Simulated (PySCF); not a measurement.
# C3H8OSi (SMILES C/C=C/O[SiH3]): what the fields show

The calculation's input:

```
{"job": {"kind": "nmr", "xc": "PBE0", "basis": "pcSseg-1"}, "charge": 0, "multiplicity": 1}
C     -2.242045     0.112852     0.345289
C     -0.758859     0.116491     0.175251
C     -0.078763    -0.859747    -0.436453
O      1.257745    -0.918048    -0.624718
Si     2.387270     0.243624    -0.184959
H     -2.707286     0.992631    -0.130262
H     -2.528116     0.140806     1.410198
H     -2.695438    -0.786030    -0.099195
H     -0.210328     0.976002     0.582221
H     -0.588017    -1.736118    -0.854177
H      3.694005    -0.284595    -0.654992
H      2.077885     1.548288    -0.843057
H      2.399765     0.431996     1.296668
```

Run with:

```sh
OMP_NUM_THREADS=1 python probes_run.py task.json out
```

Geometry: PBE0-D3(BJ)/def2-SVP.

The calculation used PBE0/pcSseg-1, SCF density, gas phase, non-relativistic in PySCF 2.14.0.

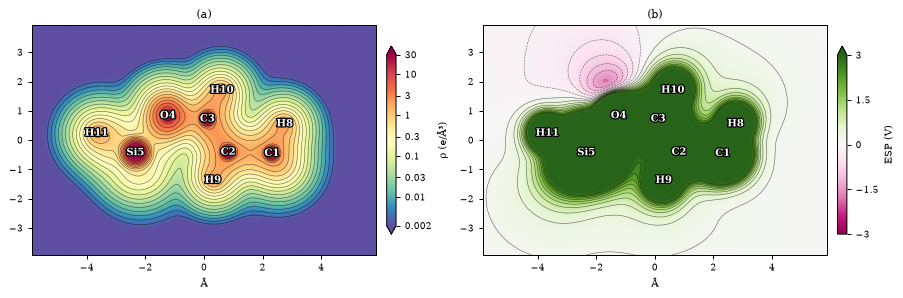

Figure 1. (a) total electron density; (b) molecular electrostatic potential on the plane of atoms C1, C2 and C3.

**Describe what can be read from this map.**

- The plane passes through C, O, Si and H nuclei.
- C–C (1.34 Å): ρ at the midpoint is about 2.3 e/Å³.
- C–O (1.35 Å): ρ is about 2.3 e/Å³ halfway, with its minimum of 1.9 e/Å³ about 0.5 Å from C.
- Si–O (1.68 Å): the density is about 1 e/Å³ at the midpoint.
- C–H (1.10 Å): ρ is about 2 e/Å³ halfway.
- C–C (1.49 Å): the density is about 1.7 e/Å³ at the midpoint.
- In this plane, outside the dense part of the molecule, the potential is most negative (−1.6 V) near O4.

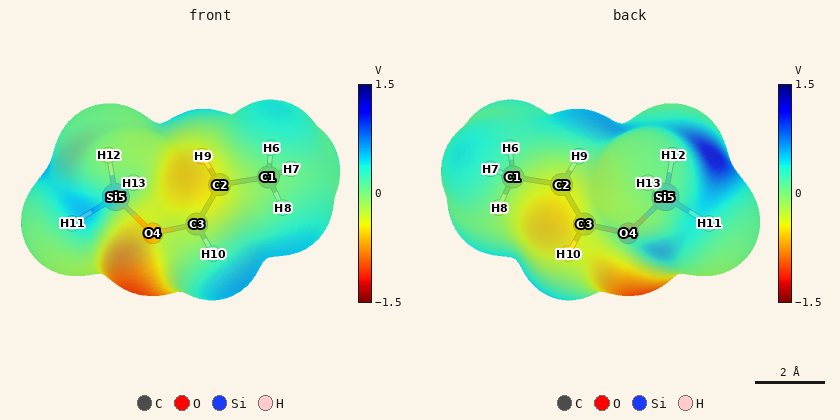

Figure 2. The molecular electrostatic potential painted on the density surface at 0.001 e/bohr³, seen from the front and from behind; red is negative and blue positive.

**Describe the electrostatic potential map.**

The most negative region (about −1.0 V) lies over O4, the most positive (about +1.2 V) over Si5. O4 is a likely acceptor of a hydrogen bond.

**How polar is the molecule by this calculation?**

Its dipole moment is 0.81 D.

Timing: the PBE0/pcSseg-1 NMR shielding run behind this (13 atoms in its input) took 15 s (wall time) on one thread of Arm Neoverse V1, with a peak memory of 0.68 GiB. The host was shared with other jobs.
